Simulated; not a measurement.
**BH6N2 (SMILES BN[NH3+]) (charge +1): density, localisation and related maps**

The calculation's input:

```
crystal:
  periodic: [false, false, false]
  atoms:
    - {symbol: B, position_ang: [-0.580273, -1.510275, 1.817540]}
    - {symbol: "N", position_ang: [0.635623, -0.883357, 1.486651]}
    - {symbol: "N", position_ang: [1.494232, -0.361041, 2.473663]}
    - {symbol: H, position_ang: [-0.854956, -1.580547, 2.989382]}
    - {symbol: H, position_ang: [-1.244919, -1.923644, 0.913211]}
    - {symbol: H, position_ang: [1.001234, -0.749769, 0.546881]}
    - {symbol: H, position_ang: [1.058625, -0.532051, 3.395223]}
    - {symbol: H, position_ang: [1.637265, 0.658995, 2.385208]}
    - {symbol: H, position_ang: [2.422494, -0.816037, 2.482671]}
basis:
  gaussian:
    orbitals: def2-TZVPD
total_charge: 1
hamiltonian:
  xc: {name: PBE0}
output: {forces: true, orbitals: {seedname: orbitals}}
```

Command:

```sh
dft run input.yaml --threads 1 --pin off --max-ram 2610MiB --events-out events.jsonl --progress --plain --runs-dir runs
```

Geometry: PBE0-D3(BJ)/def2-SVP.

Theory: isolated molecule in a Gaussian basis; Kohn-Sham density functional theory, functional PBE0.

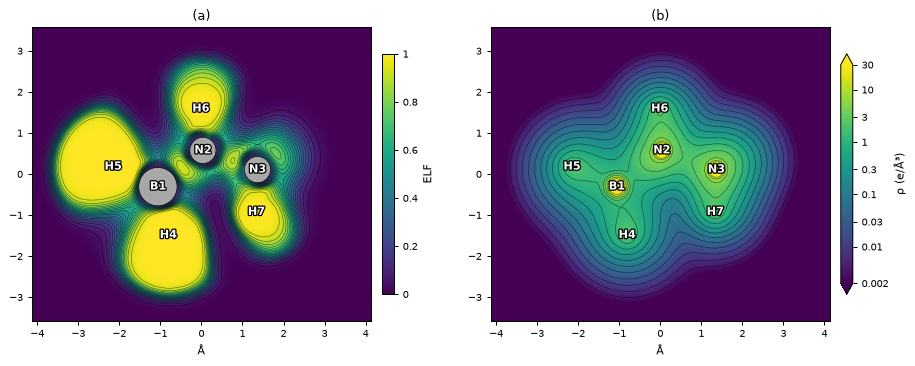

Figure 1. (a) electron localisation function; (b) electron density on the plane of atoms N2, N3 and H7. Grey discs cover the atomic cores in the ELF map.

Read the bonding off the picture.

- Atoms in the plane: B, N and H.
- B–N (1.41 Å): the density is about 1.9 e/Å³ at the midpoint; the ELF peaks at about 0.95 between the atoms, as expected for a polar covalent bond.
- N–N (1.41 Å): the density is about 2.2 e/Å³ at the midpoint; the ELF peaks at about 0.90 between the atoms (localised, covalent bonding).
- N–H (1.02 Å): ρ at the midpoint is about 3 e/Å³; the ELF climbs to about 1 towards the hydrogen, as it does in any bond to H: a covalent bond by its length.
- B–H (1.20 Å): ρ is about 1.3 e/Å³ halfway; the ELF climbs to about 1 towards the hydrogen; a covalent bond by its length.

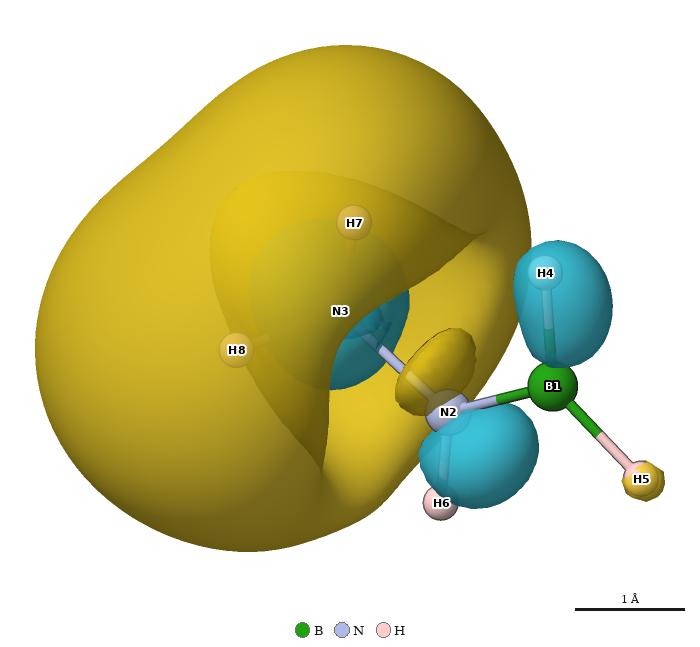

Figure 2. The LUMO at ±0.08 Å⁻³ᐟ² (yellow and cyan are the two phases), seen at an oblique angle.

Where does this orbital lie, and at what energy?

It lies mainly on H8 (about 25 %), H9 (about 25 %), N3 (about 20 %) and H7 (about 15 %). Its energy is −5.51 eV.

Timing: the run behind this (9 atoms in its input) took 3.9 s of wall time on one thread of Arm Neoverse V2. The host was shared, so the time is rough. The program was a development build.
